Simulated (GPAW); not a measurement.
# ScAg: crystal density minus free atoms

ScAg (space group Pm3̄m, No. 221), a = 3.438 Å. Plotted is the PBE density from GPAW (a 450 eV cutoff and 7 × 7 × 7 k-points) minus the superposed densities of free spherical atoms, in a plane that holds the shortest Ag–Sc distance. The cell and the atoms were relaxed with PBE first. Red marks more electrons than in the free atoms, blue fewer; grey discs hide the 0.65 Å about each nucleus in or near the plane. Values under −0.11 e/Å³, found near nuclei, share the last colour.

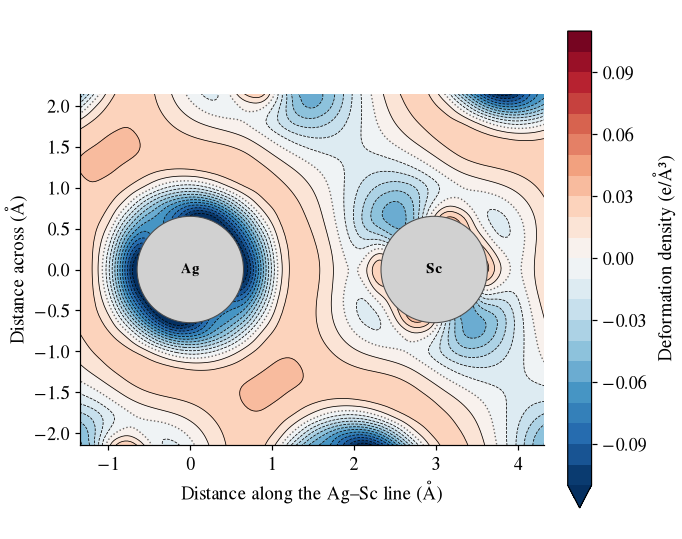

Ag and Sc are 2.98 Å apart. Halfway between them the deformation density is 0.026 e/Å³. There is no strong ridge between the nuclei, as is usual for metals, whose bonding electrons are spread over the whole crystal. Counted over the region closer to an atom than to any other, the charges are Ag −0.06 e and Sc +0.06 e (positive where electrons were lost). In the whole cell, more than half an ångström from the nuclei, the deformation density runs from −0.169 to 0.054 e/Å³. The run says nothing on whether this crystal structure is the stable one.

Unless a measurement is named, the values are calculated.

Cost of the run (GPAW, SCF and density, PBE, ScAg, 2 atoms, k-mesh 7×7×7, cutoff 450 eV): 25 s of wall time on 1 thread of Intel Xeon at 2.80GHz (Skylake/Cascade Lake), shared host.
